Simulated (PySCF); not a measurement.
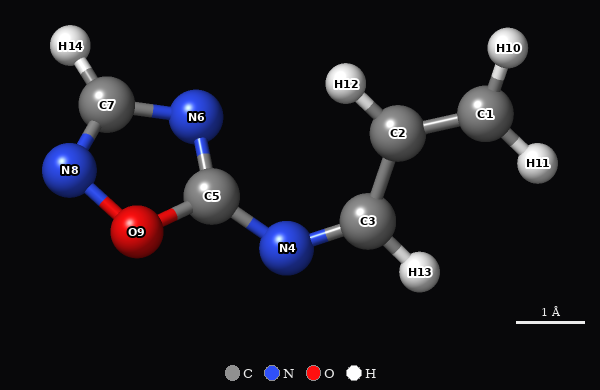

Figure 1. The structure (ball-and-stick view, seen on its broad side; atoms are numbered from 1 in the order of the input).

# C5H5N3O: NMR shielding calculation

C5H5N3O, computed with GIAO PBE0/cc-pVDZ NMR shielding, non-relativistic, IEF-PCM methanol (PySCF 2.14.0).

The geometry comes from this level: GFN2-xTB. It belongs to a series of runs on one base structure; here: solvent methanol; PBE0/cc-pVDZ; aux def2-qzvpp-jkfit; conv 1e-06. Figures and captions count atoms from 1; the log counts them from 0 in places.

The input
```
{"job": {"kind": "nmr", "xc": "PBE0", "basis": "cc-pVDZ", "solvent": "methanol", "pop": false, "scf": {"aux": "def2-qzvpp-jkfit", "conv": 1e-06}}, "charge": 0, "multiplicity": 1}
C     -2.861795     0.433461     0.183527
C     -1.559787     0.190967     0.044672
C     -0.895884    -0.862998     0.774794
N      0.328015    -1.201385     0.701768
C      1.295361    -0.544432     0.037721
N      1.571308     0.739671     0.037803
C      2.739252     0.786261    -0.640184
N      3.159580    -0.372035    -1.050136
O      2.231958    -1.261419    -0.604505
H     -3.354060     1.226274    -0.353424
H     -3.476517    -0.156202     0.844982
H     -0.942353     0.789124    -0.610794
H     -1.501326    -1.465430     1.445315
H      3.265570     1.697671    -0.833705
```

The first line tells a small driver script what to run in PySCF; the rest is the geometry in Å.

Hardware: 1 CPU thread, shared host.

Launched with:
```bash
OMP_NUM_THREADS=1 python <driver script> task.json out
```

What the program printed
```
final grid: 127088 points
cycle   1  E = -432.4243052493  dE =  1.884e+00  |g| = 5.411e-01  |ddm| = 7.440e+00
cycle   2  E = -432.3872171083  dE =  3.709e-02  |g| = 7.044e-01  |ddm| = 1.719e+00
cycle   3  E = -432.4853580127  dE = -9.814e-02  |g| = 8.096e-02  |ddm| = 1.007e+00
cycle   4  E = -432.4863647661  dE = -1.007e-03  |g| = 4.457e-02  |ddm| = 1.575e-01
cycle   5  E = -432.4867721170  dE = -4.074e-04  |g| = 1.146e-02  |ddm| = 6.734e-02
cycle   6  E = -432.4867989785  dE = -2.686e-05  |g| = 3.930e-03  |ddm| = 2.108e-02
cycle   7  E = -432.4868029348  dE = -3.956e-06  |g| = 7.745e-04  |ddm| = 6.928e-03
cycle   8  E = -432.4868030532  dE = -1.185e-07  |g| = 3.545e-04  |ddm| = 1.490e-03
converged SCF energy = -432.4868030532

GIAO shielding tensors (ppm)
atom      isotropic    diamagn.    paramagn.     s11        s22        s33       span
  0 C       55.238     253.913    -198.674    -57.630     41.822    181.522    239.151
  1 C       68.621     258.075    -189.454    -33.372     61.986    177.249    210.621
  2 C       30.227     256.987    -226.761    -51.439      6.776    135.343    186.782
  3 N      -15.794     330.884    -346.678   -235.716    -35.916    224.250    459.966
  4 C       25.785     260.713    -234.928    -27.148     17.502     87.001    114.149
  5 N       41.494     326.824    -285.330    -94.149     -0.908    219.540    313.689
  6 C       42.835     255.573    -212.738    -49.930     54.120    124.314    174.244
  7 N      -79.252     326.190    -405.442   -250.492    -72.600     85.337    335.829
  8 O      -15.409     396.587    -411.996   -122.650    -73.487    149.911    272.561
  9 H       24.846      29.680      -4.833     21.506     25.003     28.030      6.524
 10 H       24.899      30.051      -5.152     20.993     25.420     28.286      7.293
 11 H       24.358      36.253     -11.895     19.940     22.322     30.813     10.873
 12 H       23.360      31.177      -7.817     21.237     22.763     26.080      4.843
 13 H       23.307      28.807      -5.499     21.655     23.108     25.160      3.505
```

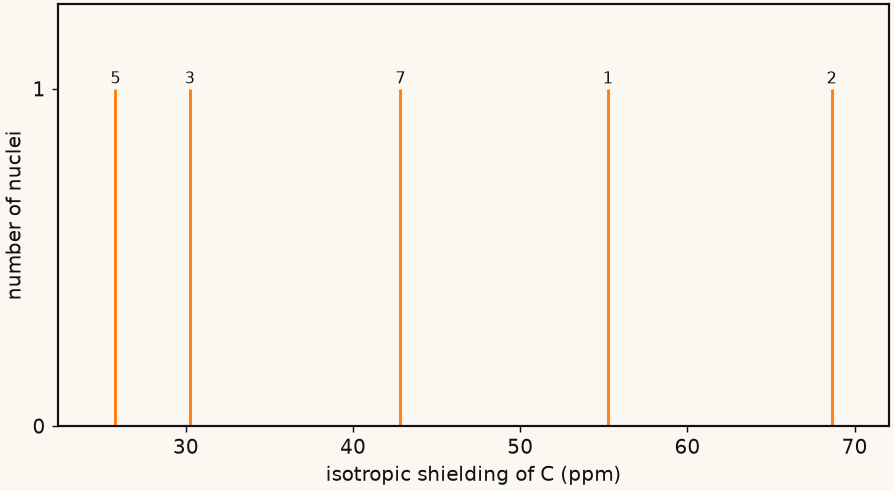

Figure 2. Isotropic shieldings of the carbon nuclei in this fixed geometry, labelled by atom number; shielding grows to the right, so chemical shift grows to the left. The least shielded is C5 (25.8 ppm), the most shielded C2 (68.6 ppm).

Key numbers

| quantity | value |
| --- | --- |
| outcome | converged |
| total energy | −432.486803 hartree |
| HOMO | −7.26 eV |
| LUMO | −2.17 eV |
| dipole moment | 5.61 D |
| isotropic shielding, C | 25.8 to 68.6 ppm |
| isotropic shielding, N | −79.3 to 41.5 ppm |
| isotropic shielding, O | −15.4 ppm |
| isotropic shielding, H | 23.3 to 24.9 ppm |
| wall time | 16 s |
| peak memory | 0.82 GiB |

Remarks

Settings chosen away from the usual ones: solvent methanol; PBE0/cc-pVDZ; aux def2-qzvpp-jkfit; conv 1e-06.

Hardware used: one thread of Arm Neoverse V2. The machine was shared with other jobs.
